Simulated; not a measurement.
# triplet C3H8S: levels of theory compared

We compute a comparison of 6 runs (U-r2SCAN/6-31G*, UB2PLYP/6-31G*, UB3LYP/6-31G*, USVWN5/6-31G*, UMP2/6-31G*, UBCCD(T)/6-31G*) of triplet C3H8S. 

The calculation is run with an electronic-structure code.

34 further runs of the same task are left out: 34 set aside as unsound or not needed.

### 1 The molecule

C3H8S: 12 atoms, total charge 0, spin state triplet. As SMILES of the parent species, `CCSC`. The shape is that of a PBE0-D4/def2-TZVP optimisation. This is one conformer, not always the lowest. That shape belongs to the parent species and isn't relaxed for this state.

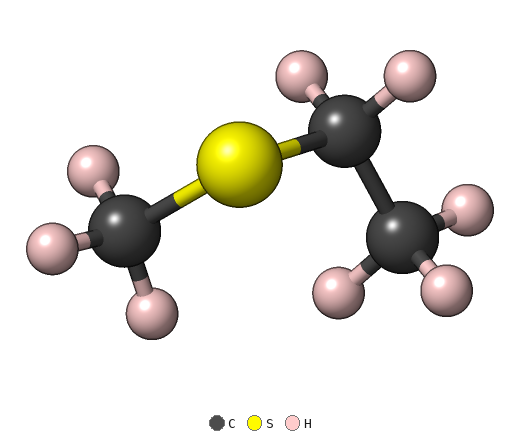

The structure, seen from a chosen angle (carbon dark grey, sulfur yellow, hydrogen pink).

### 2 The energy at U-r2SCAN/6-31G(d) (spherical functions) (run 1)

molecule.yaml reads:

```yaml
basis:
  gaussian:
    orbitals: 6-31G_st_-spherical.json
crystal:
  periodic: [false, false, false]
  atoms:
    - symbol: C
      position_ang: [-0.716500, 1.338140, 0.194560]
    - symbol: C
      position_ang: [-0.436280, 0.090430, 1.008430]
    - symbol: S
      position_ang: [1.191390, -0.641460, 0.738740]
    - symbol: C
      position_ang: [1.009310, -1.246600, -0.942860]
    - symbol: H
      position_ang: [-0.711480, 1.127540, -0.876850]
    - symbol: H
      position_ang: [-1.700480, 1.745720, 0.444170]
    - symbol: H
      position_ang: [0.034520, 2.105640, 0.390200]
    - symbol: H
      position_ang: [-1.195890, -0.677020, 0.831520]
    - symbol: H
      position_ang: [-0.456940, 0.316320, 2.077610]
    - symbol: H
      position_ang: [0.169260, -1.940130, -1.020310]
    - symbol: H
      position_ang: [0.886020, -0.434880, -1.660900]
    - symbol: H
      position_ang: [1.927070, -1.783700, -1.184310]
magnetization:
  spin_polarized: true
  initial_magnetization: 2
hamiltonian:
  xc: {name: r2SCAN}
accuracy: high
output:
  orbitals: {seedname: orbitals}
```

The basis set 6-31G* is read from a file made from the Basis Set Exchange's data (not shown).

The run is started by

```sh
$ dft run molecule.yaml --threads 1 --pin off --max-ram 3480MiB --events-out events.jsonl --progress --plain --runs-dir runs
```

Standard output:

```text
Warning: RAYON_NUM_THREADS=1 ignored (pool sized by the plan → 1); use --threads N
Functional definition: r2SCAN
  name "r2SCAN"
  parameter k0 = 0.174
  parameter k1 = 0.065
  parameter a1 = 4.9479
  exchange = r2scan_x(k0 = k0, k1 = k1, a1 = a1)
  correlation = r2scan_c
1904 factors; integrals over basis functions are off by at most 3.9e-9 eV
mean field evaluation 1: about -14059.6855 eV, gradient 4.2e1 eV
mean field evaluation 2: about -14046.8263 eV, gradient 6.2e1 eV
mean field evaluation 4: about -14068.0298 eV, gradient 5.3e0 eV
mean field evaluation 8: about -14068.1606 eV, gradient 1.6e-1 eV
mean field evaluation 16: about -14068.1608 eV, gradient 1.7e-4 eV
mean field -14068.16079845 eV, -516.9953736013 hartree, gradient 2.8e-8 eV, S^2 2.004765; 1 other end points of the search recorded, 0 dependent functions left out
reference -14068.16079979 eV, -516.9953736505 hartree; 22, 20 occupied and 54, 56 virtual orbitals, 1904 factors
Total energy: -14068.16079979 eV, -516.9953736505 hartree
```

It took 22 s on 1 thread of Arm Neoverse V2, shared host; peak memory 0.43 GiB.

### 3 A single-point energy at UB2PLYP/6-31G(d) (spherical functions) (run 2)

in.yaml reads:

```yaml
crystal:
  periodic: [false, false, false]
  atoms:
    - {symbol: C, position_ang: [-0.716500, 1.338140, 0.194560]}
    - {symbol: C, position_ang: [-0.436280, 0.090430, 1.008430]}
    - {symbol: S, position_ang: [1.191390, -0.641460, 0.738740]}
    - {symbol: C, position_ang: [1.009310, -1.246600, -0.942860]}
    - {symbol: H, position_ang: [-0.711480, 1.127540, -0.876850]}
    - {symbol: H, position_ang: [-1.700480, 1.745720, 0.444170]}
    - {symbol: H, position_ang: [0.034520, 2.105640, 0.390200]}
    - {symbol: H, position_ang: [-1.195890, -0.677020, 0.831520]}
    - {symbol: H, position_ang: [-0.456940, 0.316320, 2.077610]}
    - {symbol: H, position_ang: [0.169260, -1.940130, -1.020310]}
    - {symbol: H, position_ang: [0.886020, -0.434880, -1.660900]}
    - {symbol: H, position_ang: [1.927070, -1.783700, -1.184310]}
basis:
  gaussian: {orbitals: 6-31G_st_-spherical.json}
accuracy: high
hamiltonian: {xc: {name: B2PLYP}}
magnetization: {spin_polarized: true, initial_magnetization: 2}
correlation: {frozen_orbitals: {C: 1, H: 0, S: 5}}
output: {orbitals: {seedname: orbitals}}
```

The basis set 6-31G* is read from a file made from the Basis Set Exchange's data (not shown).

The run is started by

```sh
$ dft run in.yaml --threads 1 --pin off --max-ram 3480MiB --events-out events.jsonl --progress --plain --runs-dir runs
```

Standard output, cut to the lines that bear on the results:

```text
Warning: RAYON_NUM_THREADS=1 ignored (pool sized by the plan → 1); use --threads N
Functional definition: B2PLYP
  name "B2PLYP"
[...]
1904 factors; integrals over basis functions are off by at most 3.9e-9 eV
[...]
mean field -14057.93787118 eV, -516.6196879535 hartree, gradient 2.5e-8 eV, S^2 2.007393; 2 other end points of the search recorded, 0 dependent functions left out
8 core orbitals not correlated: weight in the atoms' cores, before any rotation towards them, 1.000 or more for the frozen orbitals, at most 0.000 for the correlated occupied ones
reference -14057.93789446 eV, -516.6196888090 hartree; 14, 12 occupied and 54, 56 virtual orbitals, 1904 factors
second order -16.87021707 eV of doubles, -0.00000000 eV of singles
Total energy: -14062.49285307 eV, -516.7870804504 hartree
```

Run time: 14 s. Hardware: 1 thread of Arm Neoverse V2, shared host; peak memory 0.38 GiB.

### 4 The energy at UB3LYP/6-31G(d) (spherical functions) (run 3)

input.yaml reads:

```yaml
crystal:
  periodic: [false, false, false]
  atoms:
    - {symbol: C, position_ang: [-0.716500, 1.338140, 0.194560]}
    - {symbol: C, position_ang: [-0.436280, 0.090430, 1.008430]}
    - {symbol: S, position_ang: [1.191390, -0.641460, 0.738740]}
    - {symbol: C, position_ang: [1.009310, -1.246600, -0.942860]}
    - {symbol: H, position_ang: [-0.711480, 1.127540, -0.876850]}
    - {symbol: H, position_ang: [-1.700480, 1.745720, 0.444170]}
    - {symbol: H, position_ang: [0.034520, 2.105640, 0.390200]}
    - {symbol: H, position_ang: [-1.195890, -0.677020, 0.831520]}
    - {symbol: H, position_ang: [-0.456940, 0.316320, 2.077610]}
    - {symbol: H, position_ang: [0.169260, -1.940130, -1.020310]}
    - {symbol: H, position_ang: [0.886020, -0.434880, -1.660900]}
    - {symbol: H, position_ang: [1.927070, -1.783700, -1.184310]}
basis:
  gaussian:
    orbitals: 6-31G_st_-spherical.json
magnetization:
  spin_polarized: true
  initial_magnetization: 2
hamiltonian:
  xc: {name: B3LYP}
accuracy: high
output: {orbitals: {seedname: orbitals}}
```

The basis set 6-31G* is read from a file made from the Basis Set Exchange's data (not shown).

The run is started by

```sh
$ dft run input.yaml --threads 1 --pin off --max-ram 3480MiB --events-out events.jsonl --progress --plain --runs-dir runs
```

Standard output:

```text
Warning: RAYON_NUM_THREADS=1 ignored (pool sized by the plan → 1); use --threads N
Functional definition: B3LYP
  name "B3LYP"
  parameter a0 = 0.2
  parameter ax = 0.72
  parameter ac = 0.81
  exchange = (1 - a0 - ax)*slater_x + ax*b88_x + a0*exact_x
  correlation = (1 - ac)*vwn_rpa_c + ac*lyp_c
1904 factors; integrals over basis functions are off by at most 3.9e-9 eV
mean field evaluation 1: about -14063.7745 eV, gradient 4.0e1 eV
mean field evaluation 2: about -14058.2061 eV, gradient 5.0e1 eV
mean field evaluation 4: about -14071.2873 eV, gradient 2.7e0 eV
mean field evaluation 8: about -14071.6197 eV, gradient 2.4e-1 eV
mean field evaluation 16: about -14071.6202 eV, gradient 1.3e-3 eV
mean field evaluation 32: about -14071.6202 eV, gradient 1.7e-7 eV
mean field -14071.62023755 eV, -517.1225056432 hartree, gradient 3.3e-8 eV, S^2 2.003146; 2 other end points of the search recorded, 0 dependent functions left out
reference -14071.62027437 eV, -517.1225069961 hartree; 22, 20 occupied and 54, 56 virtual orbitals, 1904 factors
Total energy: -14071.62027437 eV, -517.1225069961 hartree
```

Wall time 16 s (1 thread of Arm Neoverse V2, shared host); peak memory 0.38 GiB.

Runs 4 to 5 aren't shown in full; the table further down has their settings and results.

### 5 The energy at UBCCD(T)/6-31G(d) (spherical functions) (run 6)

input.yaml: that of step 4 with these lines changed.

```diff
@@ -21,5 +21,7 @@
   initial_magnetization: 2
-hamiltonian:
-  xc: {name: B3LYP}
+correlation:
+  method: bccd_t
+  frozen_orbitals: {C: 1, H: 0, S: 5}
 accuracy: high
-output: {orbitals: {seedname: orbitals}}
+scf:
+  omitted_lower_state_checks: [cluster_reference, increment]
```

The basis set 6-31G* is read from a file made from the Basis Set Exchange's data (not shown).

The run is started by

```sh
$ dft run input.yaml --threads 1 --pin off --max-ram 3480MiB --events-out events.jsonl --progress --plain --runs-dir runs
```

Standard output:

```text
Warning: RAYON_NUM_THREADS=1 ignored (pool sized by the plan → 1); use --threads N
[... 12 lines left out ...]
8 core orbitals not correlated: weight in the atoms' cores, before any rotation towards them, 1.000 or more for the frozen orbitals, at most 0.000 for the correlated occupied ones
[... 34 lines left out ...]
Total energy: -14044.97486655 eV, -516.1433063198 hartree
Checks for a lower state left out: cluster_reference, increment
```

It took 56 s on 1 thread of Arm Neoverse V2, shared host; peak memory 0.95 GiB.

### 6 The series

```tsv
run	level	frozen core orbitals	energy (Eh)	HOMO energy (eV)	⟨S²⟩	wall time
1	U-r2SCAN/6-31G* (spherical functions)	–	-516.995374	-0.15	2.005	22 s
2	UB2PLYP/6-31G* (spherical functions)	8	-516.787080	-1.66	2.007	14 s
3	UB3LYP/6-31G* (spherical functions)	–	-517.122507	-0.69	2.003	16 s
4	USVWN5/6-31G* (spherical functions)	–	-514.579868	0.03	2.001	5.4 s
5	UMP2/6-31G* (spherical functions)	8	-516.068883	–	2.016	3.3 s
6	UBCCD(T)/6-31G* (spherical functions)	8	-516.143306	–	2.016	56 s
```

### 7 Outcome

| quantity | value |
| --- | --- |
| run 6: total energy | -516.14331 Eh |
| run 6: correlation energy (8 core orbitals frozen) | -577.1 mEh |
| run 6: (T) correction | -17.44 mEh |
| run 6: ⟨S²⟩ of the reference determinant | 2.016 |

Totals of different functionals can't be ranked against each other. All runs together took 1.9 min, the longest 56 s.
